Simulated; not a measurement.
# 2H-MoTe₂ 5 layers, 2H (AA'): how its atoms lie

2H-MoTe₂ 5 layers, 2H (AA'); a = 3.498 Å in the plane. Cell and atoms were relaxed with PBE with D3(BJ) dispersion.

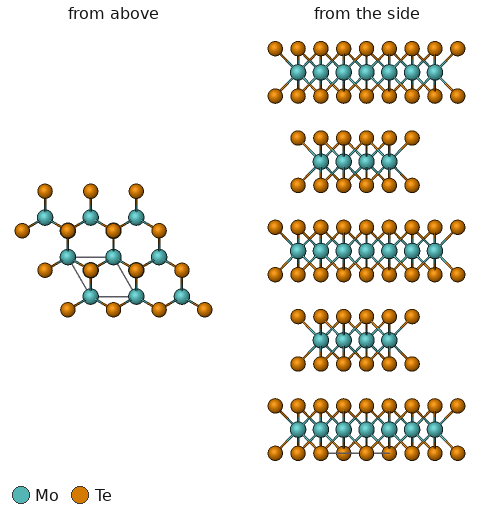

Five layers lie on one another. The gap between them, from the highest nuclei of one to the lowest of the next, measures 3.21 or 3.22 Å, and no bonds cross it. The closest atoms on its two sides are 3.80 Å apart. Each Mo has six Te neighbours, 2.72 Å away, at the corners of a trigonal prism. Seen from above, the lower neighbours of Mo hide right under the upper ones, as in any trigonal prism that stands upright.

Measured cost: 26 min on 4 threads of Arm Neoverse V1, shared host (cell relaxation, PBE-D3(BJ), Te2Mo, 15 atoms, k-mesh 12×12×1, cutoff 420 eV).
